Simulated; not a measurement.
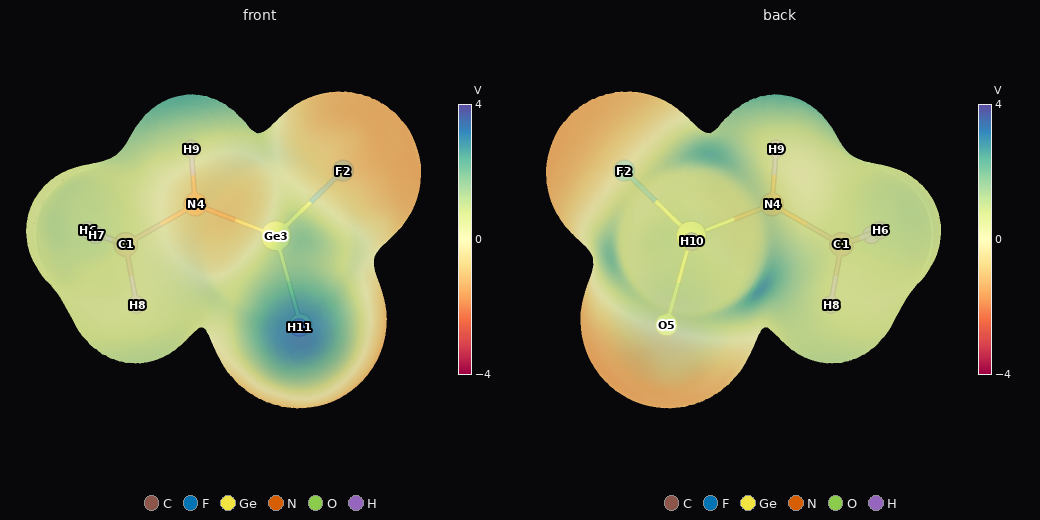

Figure 1: CH$_{6}$FGeNO. The electrostatic potential painted on the density surface at 0.004 e/bohr³, seen from the front and from behind; red is negative and blue positive.

Geometry: PBE0-D3(BJ)/def2-SVP.

Level of theory: isolated molecule in a Gaussian basis; Kohn-Sham density functional theory, functional PBE0.

```json
{"atom": "C", "x (Å)": "-2.8153", "y (Å)": "1.1103", "z (Å)": "0.4100"}
{"atom": "F", "x (Å)": "1.3435", "y (Å)": "1.1581", "z (Å)": "0.3030"}
{"atom": "Ge", "x (Å)": "-0.1327", "y (Å)": "0.7839", "z (Å)": "-0.5371"}
{"atom": "N", "x (Å)": "-1.4019", "y (Å)": "1.3026", "z (Å)": "0.6366"}
{"atom": "O", "x (Å)": "-0.2821", "y (Å)": "-0.9508", "z (Å)": "-0.7992"}
{"atom": "H", "x (Å)": "-3.3062", "y (Å)": "1.9282", "z (Å)": "-0.1523"}
{"atom": "H", "x (Å)": "-3.3557", "y (Å)": "0.9926", "z (Å)": "1.3644"}
{"atom": "H", "x (Å)": "-2.9754", "y (Å)": "0.1805", "z (Å)": "-0.1582"}
{"atom": "H", "x (Å)": "-1.1642", "y (Å)": "2.0957", "z (Å)": "1.2224"}
{"atom": "H", "x (Å)": "-0.0320", "y (Å)": "1.4023", "z (Å)": "-1.9322"}
{"atom": "H", "x (Å)": "-0.4130", "y (Å)": "-1.4239", "z (Å)": "0.0311"}
```

Q: Which sites attract a positive test charge, and which a negative one?

A: A positive charge is drawn to the negative regions and a negative charge to the positive ones. The most negative region (about −1.6 V) lies over O5, the most positive (about +3.1 V) over H11. O5 is a likely acceptor of a hydrogen bond.

Q: What dipole moment does the calculation give?

A: Its dipole moment is 2.84 D.

Time and hardware: the run behind this (11 atoms in its input) took 23 s of wall time on 2 threads of AMD EPYC (Zen 3). Command: `dft run input.yaml --threads 2 --pin off --max-ram 4350MiB --events-out events.jsonl --progress --plain --runs-dir runs`. The host was shared, so the time is rough. The program was a development build.
